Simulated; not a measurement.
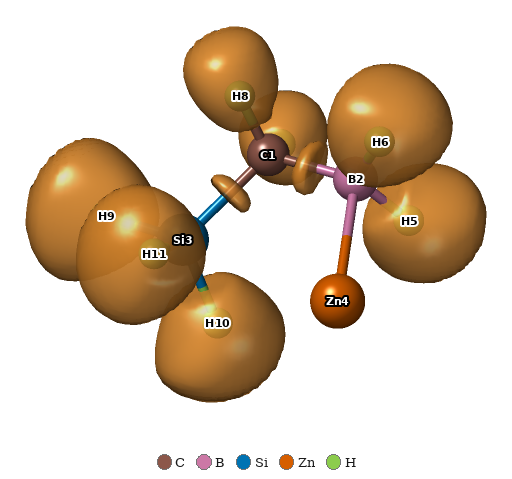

CH$_{7}$BSiZn. Isosurface of the ELF at 0.9 (orange), seen at a tilt. Core shells and regions of very low density are left out.

Geometry: PBE0-D3(BJ)/def2-SVP.

Theory: unnamed code, isolated molecule in a Gaussian basis; Kohn-Sham density functional theory, functional PBE0.

```xyz
11

C     2.1790    0.8082    0.5062
B     2.2009    0.2099   -0.9496
Si    0.9030    0.0643    1.6697
Zn    1.0125   -1.8538   -1.0289
H     1.4182    0.6267   -1.7838
H     3.1614   -0.4198   -1.3513
H     1.9079    1.8783    0.4460
H     3.1567    0.7221    1.0078
H     0.8347    0.7997    2.9742
H    -0.4546    0.0909    1.0386
H     1.2420   -1.3682    1.9513
```

> What do the ELF domains correspond to?

The ELF exceeds this value in one region between bonded B–C atoms (shared pairs), one region between bonded C–Si atoms (shared pairs) and seven regions around hydrogen nuclei. Profiles from the grid: C–B (1.57 Å): the ELF peaks at about 0.95 between the atoms: localised, covalent bonding. C–Si (1.88 Å): the ELF peaks at about 0.95 between the atoms, as expected for a covalent bond.

The run behind this (11 atoms in its input) took 24 s of wall time on 2 threads of AMD EPYC (Zen 3). The command was `dft run input.yaml --threads 2 --pin off --max-ram 4350MiB --events-out events.jsonl --progress --plain --runs-dir runs`. The host was shared, and the program was a development build.
